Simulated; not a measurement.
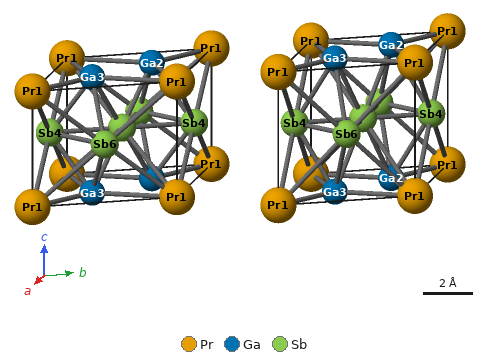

Two geometries of a crystal of PrGa₂Sb₃ (a generated structure, set up in P6/mmm), drawn at one scale. One is the start of a relaxation, the other its converged end. The picture is a ball-and-stick view of the cell of the calculation, seen slightly off an axis.

Computed with DFT PBE, scalar-relativistic, plane waves, PAW; 4f electrons in the core of a trivalent norm-conserving potential. (plane-wave cutoff 660 eV; k-point mesh 6 × 6 × 8; occupations gaussian; smearing width 0.1 eV; no spin polarisation; cell and atoms relaxed; force threshold 0.01 eV/Å; at most 80 steps)

Which of the two is the end point?

The left one is the relaxed one. After 6 accepted moves (7 points after the start) the energy has fallen by 79.7 meV per atom. All forces vanish by symmetry, so only the cell relaxes. Pressure: 1.18 GPa at the start and 0.00 GPa at the end. At 1 point the geometry stayed and the basis and grid were re-selected for the new cell (energy shift of less than 0.05 meV per atom at most each time). The atoms keep their places relative to the cell (all moves are under 0.005 Å). The volume changes by −2.9 %, with a = b 5.904 → 6.244 Å (+5.8 %), c 5.661 → 4.911 Å (−13.2 %). Some distances before and after: Ga–Sb 3.304 → 3.046 Å, Ga–Pr 3.408 → 3.605 Å, Sb–Sb 2.952 → 3.122 Å, Pr–Sb 4.090 → 3.972 Å. The space group stays P6/mmm (No. 191). Cost: 6.1 min on 1 thread of Arm Neoverse V1 (shared host), peak memory 0.75 GiB.
